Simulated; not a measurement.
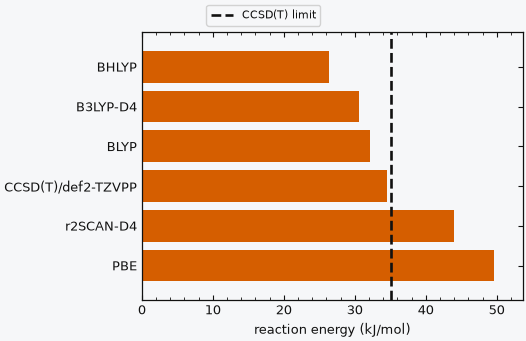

Electronic reaction energy of SiPH₄F (F[SiH2]P) + AsH₃O (O[AsH2]) → AsPH₄O (PO[AsH2]) + SiH₃F (F[SiH3]) (SMILES in brackets) at several levels (functionals in def2-TZVPP unless a basis is named), isolated molecules at PBE0-D4 triple-zeta geometries, minima by their frequencies, no zero-point or thermal terms. The line is frozen-core CCSD(T) at the basis limit (MP2 extrapolated from triple and quadruple zeta, plus CCSD(T) less MP2 in a smaller set). No dispersion term is added to BHLYP, BLYP and PBE. The distance of CCSD(T)/def2-TZVPP to the limit includes basis error.

What do zero-point energy and temperature add?

Zero-point change −5.0 kJ/mol; at 298.15 K and 1 bar the CCSD(T) limit plus thermal terms gives an enthalpy of reaction of 30.1 and a free energy of 29.5 kJ/mol (harmonic PBE0-D4 modes, ideal gas).

Give the values.

```csv
level,kJ/mol,less CCSD(T) limit
BHLYP,26.4,−8.7
B3LYP-D4,30.6,−4.5
BLYP,32.1,−3.0
CCSD(T)/def2-TZVPP,34.6,−0.6
r2SCAN-D4,44.0,8.9
PBE,49.7,14.5
CCSD(T) limit,35.1,0.0
```

Known limits of this run: no scalar relativity up to krypton; outer-core shells are correlated without core-valence functions, which makes the correlated values less sure.
